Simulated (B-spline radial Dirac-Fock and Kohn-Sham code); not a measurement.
Pu⁴⁺ in the configuration [Rn] 5f2 6d2, which is not the ground configuration. Method: the impulse approximation on Dirac–Fock orbitals (average of configuration) (computed with a B-spline radial atomic code). Open shells are averaged over j.

A figure with this caption is to be made: «Compton profiles of the subshells 1s1/2, 6s1/2, 6p1/2 and 6p3/2, per electron.» What will it show?

1s1/2: J(0) = 0.00718, half width 57 a.u., ⟨p⟩ = 116 a.u.; 6s1/2: J(0) = 0.498, half width 0.74 a.u., ⟨p⟩ = 2.50 a.u.; 6p1/2: J(0) = 0.336, half width 1.3 a.u., ⟨p⟩ = 2.58 a.u.; 6p3/2: J(0) = 0.376, half width 1.1 a.u., ⟨p⟩ = 2.27 a.u. Of these the tallest at pz = 0 is 6s1/2.

Here it is:

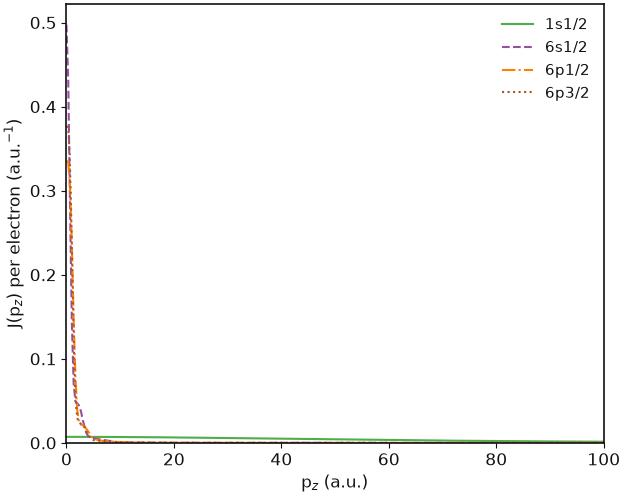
